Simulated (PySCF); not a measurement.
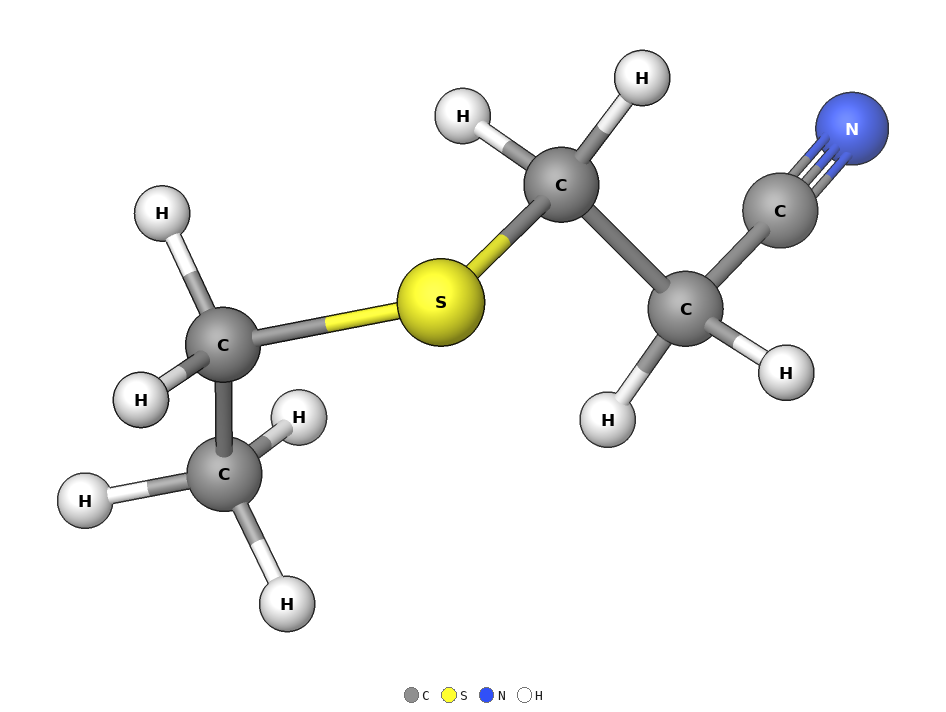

Computed geometry: PBE0-D3(BJ)/def2-SVP optimisation. No frequency run is at hand to confirm it as a minimum.

Description:

It has 16 atoms: 5 carbon, 9 hydrogen, 1 nitrogen and 1 sulfur (C₅H₉NS). As SMILES it reads `CCSCCC#N`. It has no ring. Among its groups: nitrile, thioether. This geometry has C1 symmetry. Coordination: 4 C tetrahedral; 1 S bent; 1 C linear.

The parts below concern this one geometry. Atoms keep their numbers from picture to picture.

**Shape**

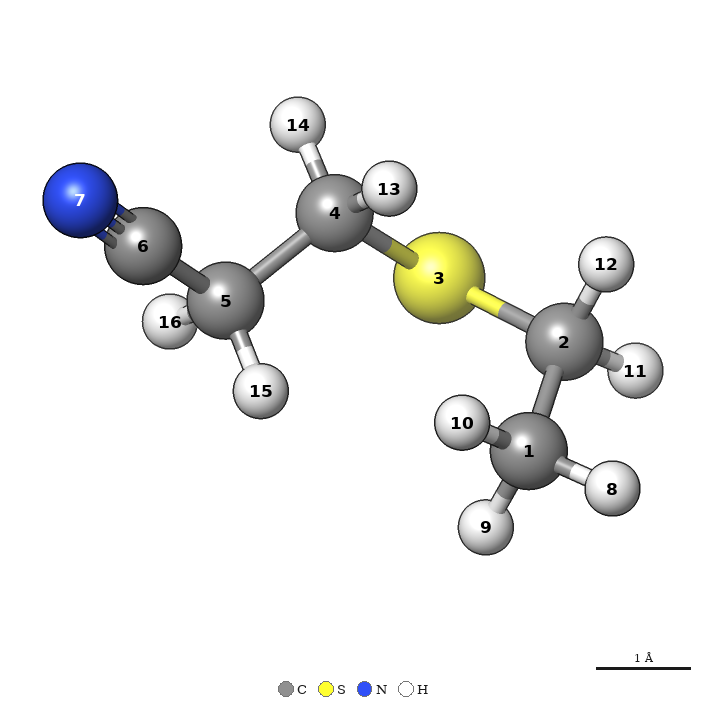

Atoms carry their numbers in the input. No frequency run is at hand to confirm it as a minimum.

List the bonds and their lengths.

| bond | length (Å) | order |
| --- | --- | --- |
| C1–C2 | 1.517 | single |
| C1–H8 | 1.102 | single |
| C1–H9 | 1.100 | single |
| C1–H10 | 1.101 | single |
| C2–S3 | 1.817 | single |
| C2–H11 | 1.102 | single |
| C2–H12 | 1.102 | single |
| S3–C4 | 1.813 | single |
| C4–C5 | 1.532 | single |
| C4–H13 | 1.101 | single |
| C4–H14 | 1.100 | single |
| C5–C6 | 1.459 | single |
| C5–H15 | 1.100 | single |
| C5–H16 | 1.101 | single |
| C6–N7 | 1.157 | triple |

**Charges**

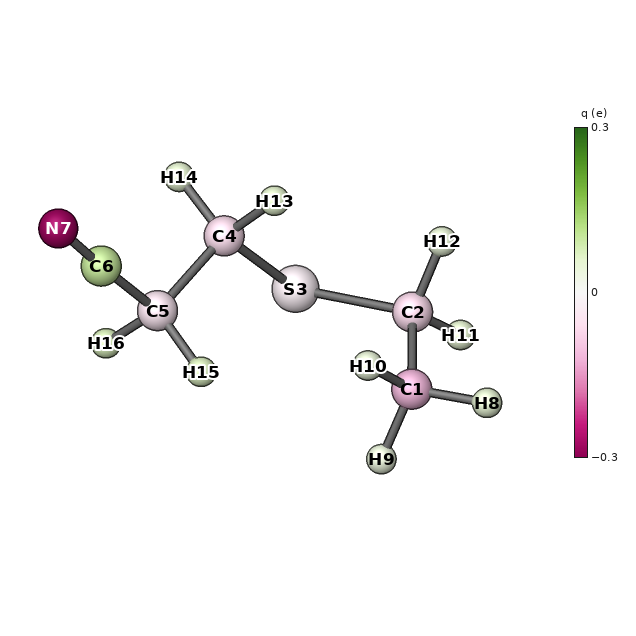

Atoms are coloured by their Hirshfeld charges. No frequency run is at hand to confirm it as a minimum. Properties computed with PBE0/pcSseg-1 in dichloromethane (IEF-PCM) (PySCF 2.14.0).

Question: Which atom carries the highest charge (most positive or least negative)?

Answer: C6 (0.10 e).

Question: And the lowest?

Answer: N7 (−0.28 e).

Give the Hirshfeld charges atom by atom.

| atom | value (e) |
| --- | --- |
| C1 | −0.12 |
| C2 | −0.06 |
| S3 | −0.02 |
| C4 | −0.06 |
| C5 | −0.04 |
| C6 | 0.10 |
| N7 | −0.28 |
| H8 | 0.05 |
| H9 | 0.04 |
| H10 | 0.04 |
| H11 | 0.05 |
| H12 | 0.05 |
| H13 | 0.06 |
| H14 | 0.05 |
| H15 | 0.07 |
| H16 | 0.07 |

**NMR shielding**

The questions are on isotropic NMR shieldings of the H atoms. No frequency run is at hand to confirm it as a minimum. Method: GIAO PBE0/pcSseg-1 NMR shielding, non-relativistic, IEF-PCM dichloromethane (PySCF 2.14.0).

Question: Which H atom is the most shielded (lowest chemical shift)?

Answer: H9 (30.27 ppm).

Question: Which H atom is the least shielded (highest chemical shift)?

Answer: H14 (28.31 ppm).

Question: How wide is the range of H shifts?

Answer: 1.96 ppm.

Give the isotropic NMR shieldings of the H atoms atom by atom.

```tsv
atom	σ (ppm)
H8	29.78
H9	30.27
H10	29.94
H11	28.90
H12	28.52
H13	28.89
H14	28.31
H15	28.77
H16	28.82
```

**Dipole moment**

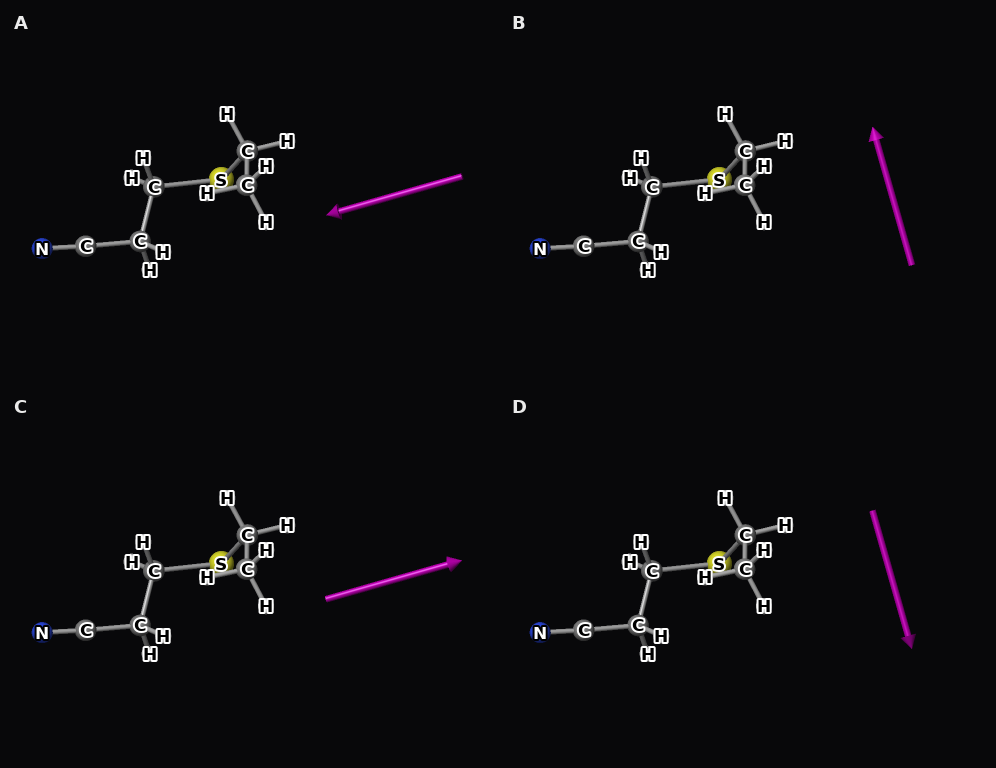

The same molecule four times, each with an arrow. No frequency run is at hand to confirm it as a minimum. Method: CAM-B3LYP/def2-SVPD in tetrahydrofuran (IEF-PCM) (PySCF 2.14.0).

Question: Which arrow points along the dipole moment, from the negative to the positive end?

Answer: C. The dipole moment is 4.44 D.

Wall time of the runs with 16 atoms in the input: PBE0/pcSseg-1 NMR shielding, 21 s; TDDFT CAM-B3LYP/def2-SVPD, 37 s; PBE0-D3(BJ)/def2-SVP geometry optimisation, 53 s. They ran on one thread of Arm Neoverse V1. The times give a sense of scale, and aren't a controlled comparison. The hosts were shared, so the times are rough.
